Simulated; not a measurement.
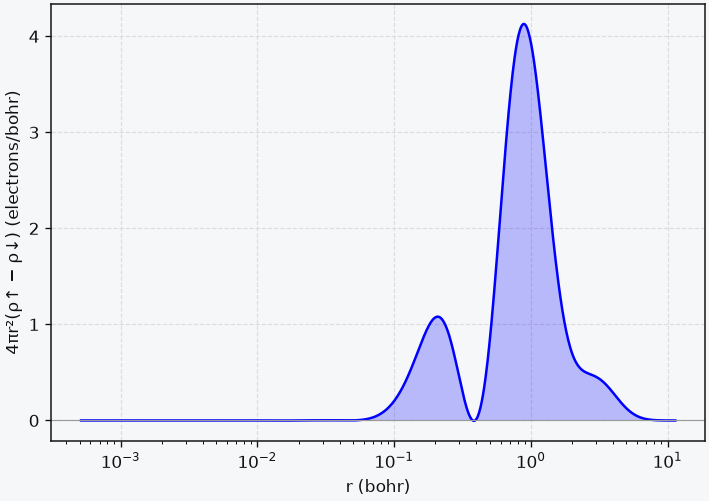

System: Cf⁺ (Z = 98, 97 electrons), configuration [Rn] 5f10 7s1 (high spin). Computed with the in-house radial solver: scalar-relativistic Kohn-Sham, PBE, spin-polarised, spherical densities, finite nucleus.

```
Z 98
configuration [Rn] 5f10 7s1
relativity scalar-relativistic
functional pbe,pbe
spin polarised
nucleus finite rms 5.8435 fm
c 137.035999084
response adiabatic LDA kernel
```

The plot shows the radial spin density.

### What does the plot show?

The curve integrates to 5 unpaired electrons, held by 5f (+4) and 7s (+1). Its largest value, 4.13 electrons/bohr, lies near r = 0.89 bohr. Regions of the opposite sign are negligible.

Timing: the run behind this took 2.5 s of wall time on one thread (processor not recorded).
